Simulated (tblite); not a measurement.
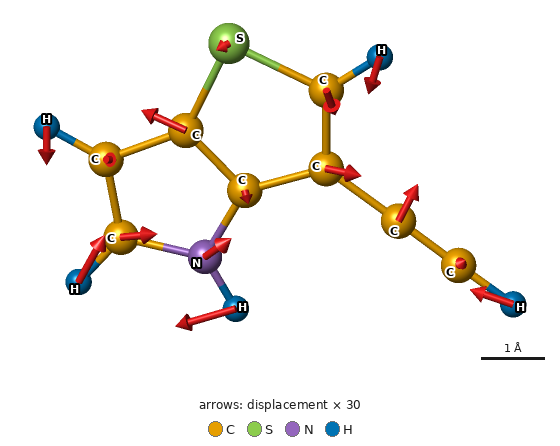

A relaxation of C$_{8}$H$_{5}$NS. The starting structure is drawn; red arrows show the displacements, magnified 30 times. The two geometries are superimposed by the best rigid fit.

The picture is a ball-and-stick view, seen at a tilt.

The calculation used GFN2-xTB geometry optimisation, gas phase in tblite 0.8.0. 

Question: Describe the change and its energy.

Answer: The largest move after the best rigid fit is that of an H atom, 0.035 Å. Largest moves by element: H 0.035 Å, C 0.027 Å, N 0.020 Å, S 0.008 Å. Near-neighbour distances that change, for instance: C–C 1.365 → 1.394 Å, C–H 1.072 → 1.049 Å, C–N 1.382 → 1.359 Å, C–C 1.429 → 1.407 Å. Among the angles between lasting bonds that change: C–N–H 129.3° → 125.9°, C–N–H 122.6° → 125.8°. The energy falls by 9.03 kJ/mol in 14 geometry steps.

The GFN2-xTB geometry optimisation behind this (15 atoms in its input) took 0.12 s (wall time) on one thread of Arm Neoverse V1, with a peak memory of 0.18 GiB. The host was shared with other jobs.
